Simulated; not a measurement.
# 80SiO₂–20Na₂O (mol %) glass: how the network is joined

An 80SiO₂–20Na₂O (mol %) glass at 2.38 g/cm³. 90 atoms were melted at 4500 K with the pair potential of Pedone and co-workers (2006) and cooled to 300 K at 10 K/ps; the structure is a snapshot at 300 K.

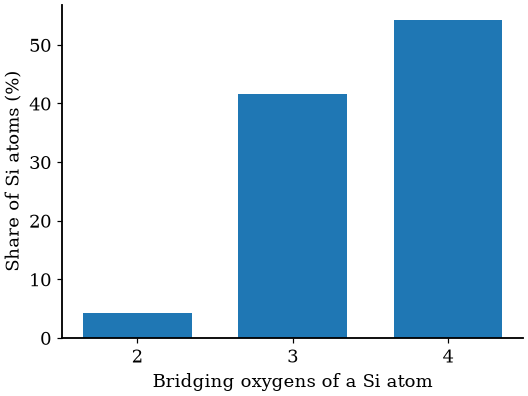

All 24 Si atoms have four oxygen neighbours. Bonds to Na aren't counted here. An oxygen bridges where it is bound to two or more Si atoms: 42 of the 54 oxygens do, 12 hang on one such atom. On average a Si atom has 3.50 bridging oxygens. The composition alone fixes this mean: with 54 oxygens for 24 fourfold Si atoms and no oxygen left over, it has to be 8 − 2 × 54/24 = 3.50. The spread about it is the melt's doing. Neighbouring units (each a Si atom with its oxygens) share one corner each, never an edge.

Unless a measurement is named, the values are calculated.

Measured cost: 7.8 s on 4 threads of Intel Xeon Platinum 8375C at 2.90GHz (Ice Lake), shared host (SCF, revPBE, Na2Si4O9, 90 atoms, k-mesh 1×1×1, cutoff 420 eV).
